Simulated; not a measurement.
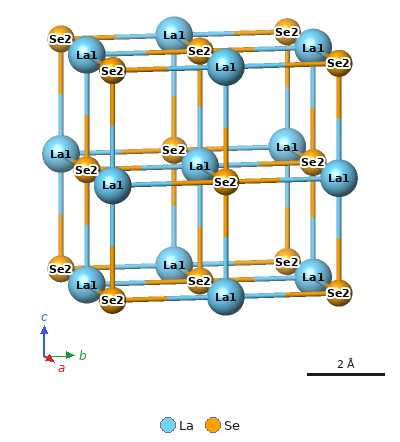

**Figure 1.** The input geometry (ball-and-stick view of the cell 4 times as large as that of the calculation, set on its symmetry axes, seen slightly off an axis; atoms are numbered from 1 in the order of the input). Near neighbours in the crystal (not all of them lie inside the picture): La has 6 Se at 3.02 Å; Se has 6 La at 3.02 Å.

# Single-point calculation of LaSe

The run: single-point calculation of LaSe (2 atoms in the cell). Method and program: DFT PBE, scalar-relativistic, plane waves, PAW, no spin polarisation.

Figures and captions count atoms from 1; the log counts them from 0 in places.

**The program's output**
```
Engine: dft, aarch64-unknown-linux-gnu
Pseudopotentials: kind: paw
Pseudopotential: La, paw, valence charge 11, recommended cutoff 420 eV (normal), La.paw
Pseudopotential: Se, paw, valence charge 16, recommended cutoff 420 eV (normal), Se.paw
Functional definition: PBE
  parameter kappa = 0.804
  parameter beta = 0.06672455060314922
  exchange = pbe_x(kappa = kappa, mu = beta*pi^2/3)
  correlation = pbe_c(beta = beta)
Crystal: 2 atoms, lattice volume = 55.306 Å³
Basis set: ecut = 420 eV, 1067 PW (Γ), exchange–correlation on 60×60×60 points (8 copies of the dense FFT grid, shifted against one another)
Bands: 18, of which v1, the nominal top of the filled ones, is band 14 counted from 1 (13 counted from 0)
Symmetry: 48 space group operations
Space group: Fm-3m (ITA 225), of the structure as read, at distance tolerance 3.8e-5 Å
k-points: 16 of 216
Non-local potential: La, projectors of the file, l = 0: 3, l = 1: 2, l = 2: 2, l = 3: 3
Non-local potential: Se, projectors of the file, l = 0: 2, l = 1: 2, l = 2: 3, l = 3: 1
PAW form: soft (Blöchl's): semilocal exchange-correlation on the pseudo side does not see the compensation charge
PAW one-centre angular grid: La, 590 points (default); XC on 64 Gauss nodes
PAW one-centre angular grid: Se, 590 points (default); XC on 64 Gauss nodes
Initial density: superposition of atomic densities (neutral atoms: chi_scale 0, normalization atom), corrected by the library's trained network
Initial wavefunctions: pseudopotential atomic-orbital guess
Functional: x = pbe(κ = 0.804, μ = 0.2195149727645171), c = pbe(β = 0.06672455060314922)
SCF iter   1: F=—  HF=-11723.170499 eV  |F-HF|=—  |Δ(HF+E_count)|=         —  Δρ=1.67e-3  dr2=1.59e-3  ethr=1.77e-3  ⟨swp⟩=4.1  Hψ=1141  notcnv=0
preconditioner: auto → Kerker (q_TF=auto, 2.421 Å⁻¹)  [metal: Δε(μ)=0.046 eV  Ē_g=11.617 eV  σ=0.050 eV  W_gap=0.41  n_scr=14 (ndim 8)  ℏωp=19.3 eV  f_vac=0.000  D(μ)=1.46/eV (n_scr^D=14)]
SCF iter   2: F=—  HF=-11723.169634 eV  |F-HF|=—  |Δ(HF+E_count)|=   8.65e-4  Δρ=7.19e-4  dr2=2.60e-4  ethr=5.88e-6  ⟨swp⟩=2.0  Hψ=620  notcnv=0  defer=5
SCF iter   3: F=—  HF=-11723.169607 eV  |F-HF|=—  |Δ(HF+E_count)|=   2.70e-5  Δρ=1.72e-4  dr2=1.58e-5  ethr=9.63e-7  ⟨swp⟩=2.0  Hψ=496  notcnv=0  defer=5
SCF iter   4: F=—  HF=-11723.169606 eV  |F-HF|=—  |Δ(HF+E_count)|=   4.64e-7  Δρ=8.72e-5  dr2=5.40e-6  ethr=5.84e-8  ⟨swp⟩=2.0  Hψ=499  notcnv=0  defer=5
SCF iter   5: F=—  HF=-11723.169608 eV  |F-HF|=—  |Δ(HF+E_count)|=   1.07e-6  Δρ=3.24e-5  dr2=6.47e-7  ethr=2.00e-8  ⟨swp⟩=3.0  Hψ=511  notcnv=0  defer=5
SCF iter   6: F=-11723.169608 eV  HF=-11723.169608 eV  |F-HF|=2.92e-8  |Δ(HF+E_count)|=   2.67e-7  Δρ=1.01e-5  dr2=8.31e-8  ethr=3.70e-10  ⟨swp⟩=6.2  Hψ=1315  notcnv=0
SCF 1 converged in 6 iterations: F = -11723.169608 eV  dr2 = 8.31e-8
  greatest PAW one-centre occupation: 1.000 electrons in one spin orbital (limit 2), on the Se atom at site 1 (counted from 0), in its partial waves of l = 2
SCF converged after 6 iterations
Free energy (F): -11723.169608 eV
Harris-Foulkes:  -11723.169608 eV  (|F-HF|=2.92e-8)
Internal energy: -11723.167661 eV  (E = F + TS)
E sigma→0 (E₀):  -11723.168634 eV
Entropy (-TS):   -0.001947 eV (-0.974 meV/atom)
Fermi energy:    12.392172 eV
--- Per-component energies (eV) ---
  E_band       = -374.591161
  E_kinetic    = 312.997894
  E_local      = -2802.569362  (includes V_loc(G=0)·N_el)
  E_nonlocal   = -499.613625
  E_hartree    = 1353.695887
  E_xc         = -245.015609
  E_vxc        = -247.805094  (∫ρ·V_xc dr)
  E_paw        = -7328.344459  (= ΣΔE_a)
  E_vpaw       = 155.003176  (= ΣTr[D̂ρ^β])
  E_aug_tail   = -0.000620  (compensation charges beyond the density's cutoff)
  E_ewald      = -2514.317766
  E_smearing   = -0.001947  (= −TS)
  E_closure    = -0.000000  (closes the sum)
  Σ components = -11723.169608   (vs F -11723.169608, Δ=0.00e0)
--- Forces (eV/Å), atoms counted from 1 ---
  atom   1  La     0.00000000     0.00000000     0.00000000
  atom   2  Se    -0.00000000     0.00000000     0.00000000
  max |Σ_I F_I| component: 5.52e-30 eV/Å
--- Stress (GPa, compression-positive) ---
        2.030009      -0.000000       0.000000
        0.000000       2.030009      -0.000000
        0.000000      -0.000000       2.030009
  P = ⅓ Tr σ = 2.0300 GPa (20.300 kbar)
--- Band table (eV; the first three rows and the last of 16) ---
  k-point 0: bands = ["-36.1926", "-36.1926", "-36.1833", "-36.1833", "-36.1833", "-20.9635", "-4.5504", "-4.5504", "-4.5504", "-1.8799", "9.3290", "9.3290", "9.3290", "12.3999", "12.3999", "12.3999", "13.2994", "13.2994"]
  k-point 1: bands = ["-36.1926", "-36.1926", "-36.1833", "-36.1833", "-36.1833", "-20.9506", "-4.8654", "-4.5594", "-4.5594", "-1.4856", "8.4050", "8.8049", "8.8049", "12.3642", "12.7493", "12.7493", "13.6858", "13.6858"]
  k-point 2: bands = ["-36.1927", "-36.1927", "-36.1833", "-36.1833", "-36.1833", "-20.9245", "-5.3456", "-4.5771", "-4.5771", "-0.8299", "7.1481", "8.0751", "8.0751", "12.7515", "13.3898", "13.3898", "13.8535", "13.8535"]
  k-point 15: bands = ["-36.1928", "-36.1926", "-36.1833", "-36.1832", "-36.1832", "-20.8946", "-4.9974", "-4.9003", "-4.8395", "-1.3697", "8.0654", "8.5337", "8.7094", "11.7715", "13.4063", "13.7610", "13.8140", "13.8405"]
```

This output came from the following input.

**Input file**
```yaml
crystal:
  lattice:
    - [0.0, 3.0240000793, 3.0240000793]
    - [3.0240000793, 0.0, 3.0240000793]
    - [3.0240000793, 3.0240000793, 0.0]
  atoms:
    - { symbol: La, position: [0.5, 0.5, 0.5] }
    - { symbol: Se, position: [0.0, 0.0, 0.0] }
basis:
  ecutwfc: 420
  ecutrho_ratio: 4
kpoints:
  mp_grid: { grid: [6, 6, 6] }
hamiltonian:
  xc: pbe
scf:
  occupations: { method: gaussian, width: 0.05 }
output:
  forces: true
  stress: true
  eigenvalues: true
```

Command:
```bash
dft run input.yaml --threads 4 --pin off --max-ram 6144MiB --backend cpu --events-out ev --progress --plain --runs-dir out
```

**Results in brief**

- outcome: converged
- space group (tolerance 0.01 Å): Fm-3m (225)
- electrons treated: 27
- free energy: −11723.1696 eV
- Fermi energy: 12.392 eV
- gap on the k-point mesh: none (metallic)
- pressure: 2.03 GPa
- largest force (length of the vector): under 0.001 eV/Å
- hardware: 4 threads of Arm Neoverse V1, 24 GiB of memory available, shared host
- peak memory: 0.34 GiB

Run time: the PBE single point behind this (2 atoms in its input) took 0.45 s of wall time on 4 threads of Arm Neoverse V1. The machine was shared, and the program was a development build.
